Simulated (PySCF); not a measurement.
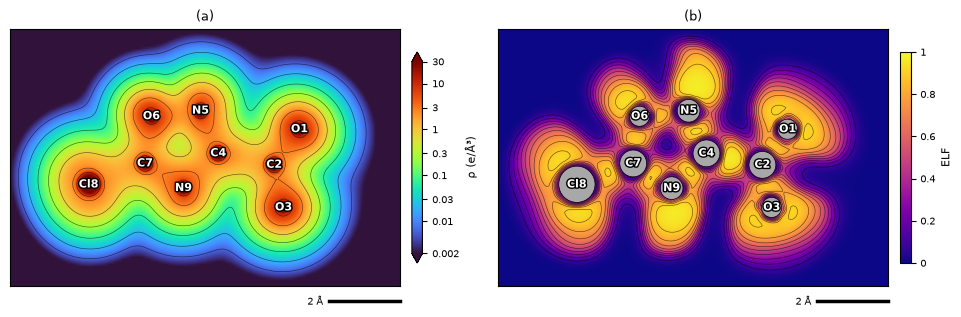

C$_{3}$ClN$_{2}$O$_{3}$ (charge −1). (a) electron density; (b) electron localisation function on the molecular plane. Grey discs cover the atomic cores in the ELF map.

Geometry: GFN2-xTB.

Level of theory: PySCF 2.14.0, PBE0/def2-SVPD, SCF density, gas phase.

Input file:

```
{"job": {"kind": "uv", "xc": "PBE0", "basis": "def2-SVPD", "nstates": 6, "ntriplets": 2}, "charge": -1, "multiplicity": 1}
O     -2.425463    -0.935066    -0.952726
C     -1.900324     0.058018    -0.465482
O     -2.330631     1.166930    -0.178717
C     -0.341180    -0.136321    -0.139072
N      0.320454    -1.230445    -0.353945
O      1.623105    -0.987714     0.062492
C      1.592734     0.276457     0.497823
Cl     3.023144     0.939866     1.094471
N      0.451722     0.854268     0.409978
```

Launched as:

```sh
OMP_NUM_THREADS=1 python probes_run.py task.json out
```

Interpret the plot.

Answer.
- The section cuts through O, C, N and Cl sites.
- C–O (1.22 Å): ρ is about 3.2 e/Å³ halfway; the ELF peaks at about 0.90 between the atoms: a short, multiple covalent bond.
- C–N (1.28 Å): the density is about 2.8 e/Å³ at the midpoint; the ELF peaks at about 0.90 between the atoms, as expected for localised, covalent bonding.
- N–O (1.39 Å): ρ at the midpoint is about 2.3 e/Å³; the ELF peaks at about 0.85 between the atoms: a covalent bond.
- C–C (1.60 Å): ρ at the midpoint is about 1.5 e/Å³; the ELF peaks at about 0.95 between the atoms (a shared electron pair).
- C–Cl (1.69 Å): ρ is about 1.6 e/Å³ halfway; the ELF peaks at about 0.90 between the atoms (localised, covalent bonding).
- The ELF also peaks beside O3, Cl8, N9, O1, O6 and N5, away from the bonds: lone-pair regions.

Run time: the TDDFT PBE0/def2-SVPD run behind this (9 atoms in its input) took 53 s on one thread of Arm Neoverse N1, with a peak memory of 0.83 GiB. The host was shared with other jobs, which can slow a run.
